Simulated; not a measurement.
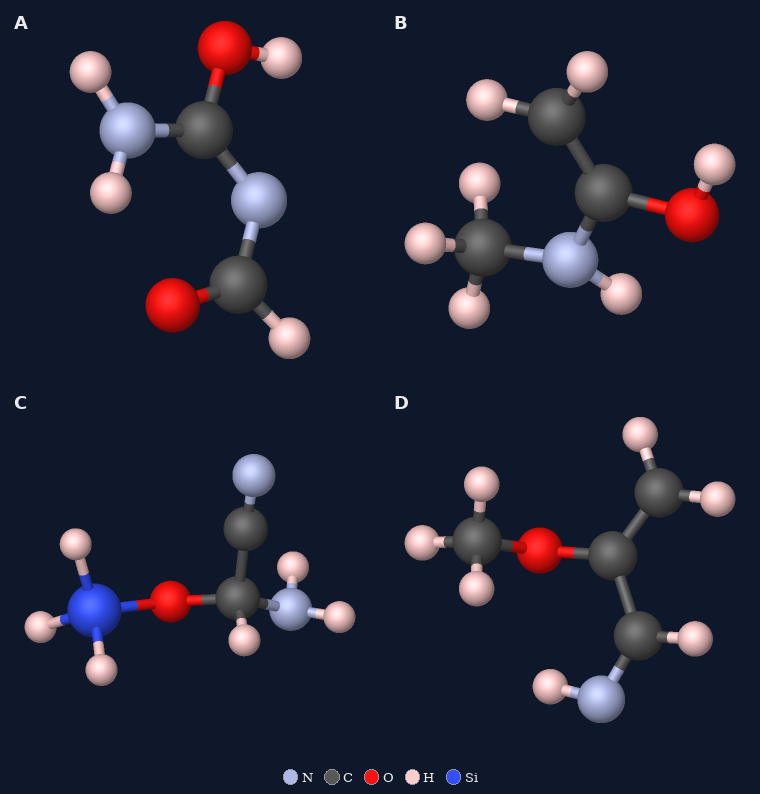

Simulated data, not a measurement (program: the program).

Match each picture to its SMILES.
(1) N/C(O)=N\C=O
(2) [H]/N=C\C(=C)OC
(3) N#C[C@H](N)O[SiH3]
(4) C=C(O)NC

A is (1), B is (4), C is (3), D is (2).

Timing: 4 timed runs behind this (inputs of 10 to 13 atoms) took 13 to 71 s of wall time each, on 4 threads of Arm Neoverse N1 or Arm Neoverse V1 (where recorded). Some hosts were shared, and the program was a development build.
